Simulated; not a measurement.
```xyz
13

B    -1.5902    2.3744    0.9182
N    -1.5971    0.8225    0.6466
Si    0.2979    0.0930    0.3653
O     1.1721   -1.4378    0.1464
C     1.1500   -2.1695   -1.1133
H    -0.4361    2.8174    0.8136
H    -2.1770    0.6487   -0.1898
H    -2.0657    0.3417    1.4284
H     0.6200    1.0593   -0.7715
H     0.8358    0.5696    1.6918
H     1.3146   -1.5075   -1.9870
H     0.1923   -2.7067   -1.2495
H     1.9659   -2.9070   -1.0677
```

These are results of RKS PBE-D4/6-31G, not measurements.

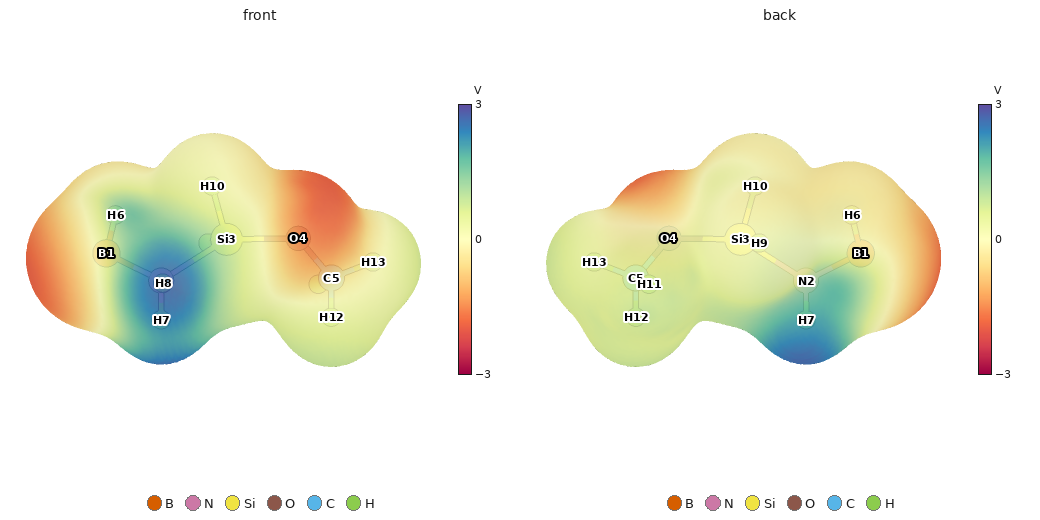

CH8BNOSi. The molecular electrostatic potential painted on the density surface at 0.002 e/bohr³, seen from the front and from behind; red is negative and blue positive.

Where is the surface potential most negative and most positive?

Answer. The most negative region (about −1.9 V, or −44 kcal/mol for a unit charge) lies over O4, the most positive (about +2.7 V, or +62 kcal/mol for a unit charge) over H7 and H8. O4 is a likely acceptor of a hydrogen bond.

Cost: the PBE-D4/6-31G relaxation behind this (13 atoms in its input) took 72 s on one thread of Intel Xeon 6975P-C (Granite Rapids), with a peak memory of 0.21 GiB. The host was shared with other jobs. The program was a development build.
